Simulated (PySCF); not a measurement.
## Single-point calculation of C2H4F2

- system: C2H4F2
- method: B3LYP/def2-TZVP single-point energy, gas phase (PySCF 2.14.0)

The geometry comes from this level: PBE0-D3(BJ)/def2-SVP.

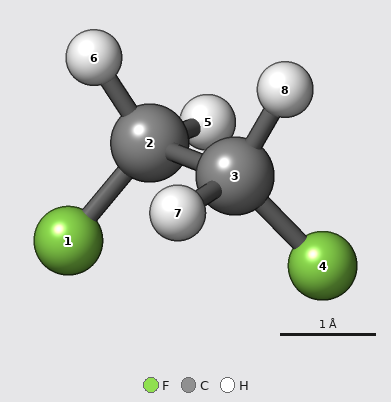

**Figure 1.** The input geometry (ball-and-stick view, seen at a tilt; atoms are numbered from 1 in the order of the input).

The input:
```
{"job": {"xc": "B3LYP", "basis": "def2-TZVP", "kind": "sp"}, "charge": 0, "multiplicity": 1}
F     -1.209424    -1.012354     0.765956
C     -0.741939    -0.060646    -0.098022
C      0.734208     0.148512     0.075080
F      1.442620    -0.923670    -0.394524
H     -0.954363    -0.379988    -1.133002
H     -1.269330     0.890845     0.093531
H      0.967223     0.292201     1.144359
H      1.040062     1.054512    -0.477944
```

The first line tells a small driver script what to run in PySCF; the rest is the geometry in Å.

Hardware: 1 CPU thread, shared host.

Command:
```bash
OMP_NUM_THREADS=1 python <driver script> task.json out
```

What the program printed:
```
coarse grid: 6824 points
cycle   1  E = -278.3512083432  dE =  3.161e-01  |g| = 6.423e-01  |ddm| = 1.919e+00
cycle   2  E = -278.2509957922  dE =  1.002e-01  |g| = 1.064e+00  |ddm| = 1.256e+00
cycle   3  E = -278.4134884259  dE = -1.625e-01  |g| = 5.293e-02  |ddm| = 8.149e-01
cycle   4  E = -278.4139243538  dE = -4.359e-04  |g| = 2.115e-02  |ddm| = 4.559e-02
cycle   5  E = -278.4140241601  dE = -9.981e-05  |g| = 6.012e-03  |ddm| = 1.880e-02
cycle   6  E = -278.4140314091  dE = -7.249e-06  |g| = 3.164e-04  |ddm| = 5.681e-03
final grid: 67112 points
cycle   7  E = -278.4160310424  dE = -4.677e-05  |g| = 6.063e-03  |ddm| = 2.803e-02
cycle   8  E = -278.4160236917  dE =  7.351e-06  |g| = 9.083e-03  |ddm| = 7.079e-03
cycle   9  E = -278.4160375228  dE = -1.383e-05  |g| = 8.104e-04  |ddm| = 4.451e-03
cycle  10  E = -278.4160376227  dE = -9.981e-08  |g| = 2.527e-04  |ddm| = 9.221e-04
cycle  11  E = -278.4160376352  dE = -1.260e-08  |g| = 2.305e-05  |ddm| = 2.220e-04
cycle  12  E = -278.4160376353  dE = -7.452e-11  |g| = 2.375e-06  |ddm| = 1.735e-05
```

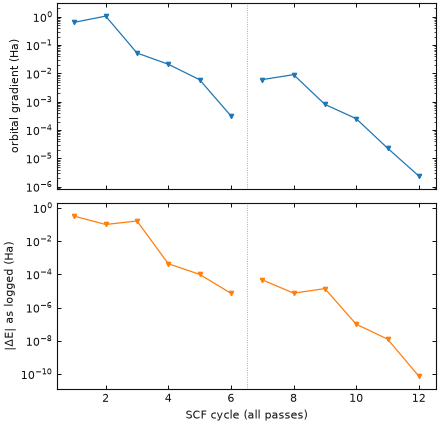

**Figure 2.** Convergence of the self-consistent field: orbital gradient and size of the energy change against the SCF cycle. The dotted line marks the change from a coarse to the final integration grid. The first 6 cycles use a coarse grid, the final grid takes over at cycle 7, and the field converges after 12 cycles in all.

```
converged SCF energy = -278.4160376353
```

Results in brief:

- outcome: converged
- total energy: −278.416038 hartree
- HOMO: −9.28 eV
- LUMO: 1.01 eV
- dipole moment: 2.55 D
- wall time: 3.2 s
- peak memory: 0.57 GiB

Hardware used: one thread of Arm Neoverse V1. The machine was shared with other jobs.
